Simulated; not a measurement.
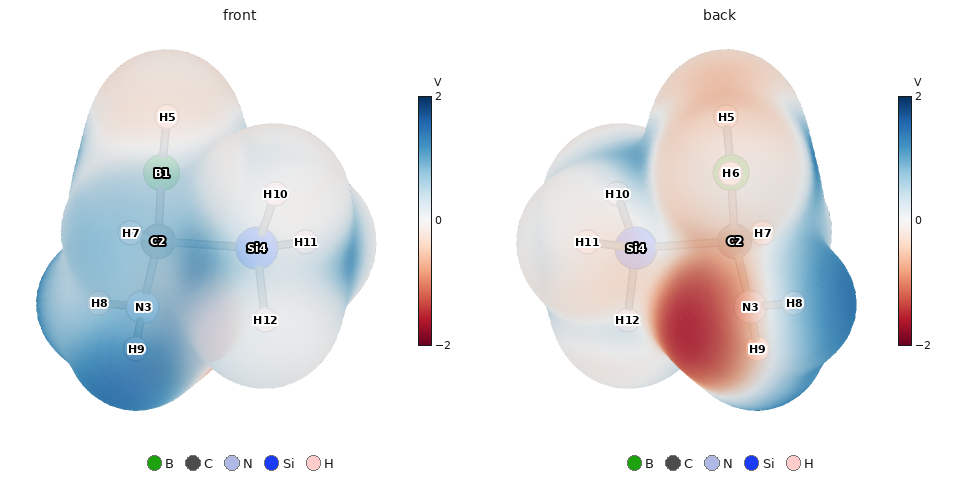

*CH$_{8}$BNSi. The electrostatic potential painted on the density surface at 0.002 e/bohr³, seen from the front and from behind; the colour scale runs from red (negative) to blue (positive).*

Method: RKS B3LYP/def2-SVP.

```xyz
12

B    -1.0489    1.2657   -0.3811
C     0.0270    0.5578    0.4523
N    -0.3999   -0.2438    1.5902
Si    0.6707   -0.7095   -0.8702
H    -0.7111    2.0469   -1.2387
H    -2.2216    1.0108   -0.2393
H     0.9086    1.2168    0.6139
H    -1.0308    0.2644    2.2067
H     0.3830   -0.5804    2.1473
H     1.4602   -0.0340   -1.9406
H    -0.4452   -1.4839   -1.4815
H     1.5647   -1.6508   -0.1346
```

Question: Where is the surface potential most negative and most positive?

Answer: The most negative region (about −1.6 V, or −37 kcal/mol for a unit charge) lies over N3, the most positive (about +1.5 V, or +35 kcal/mol for a unit charge) over H8 and H9. N3 is a likely acceptor of a hydrogen bond.

The B3LYP/def2-SVP relaxation behind this (12 atoms in its input) needed 96 s of wall time on 2 threads of Arm Neoverse V1, with a peak memory of 0.2 GiB. The host was shared with other jobs. The program was a development build.
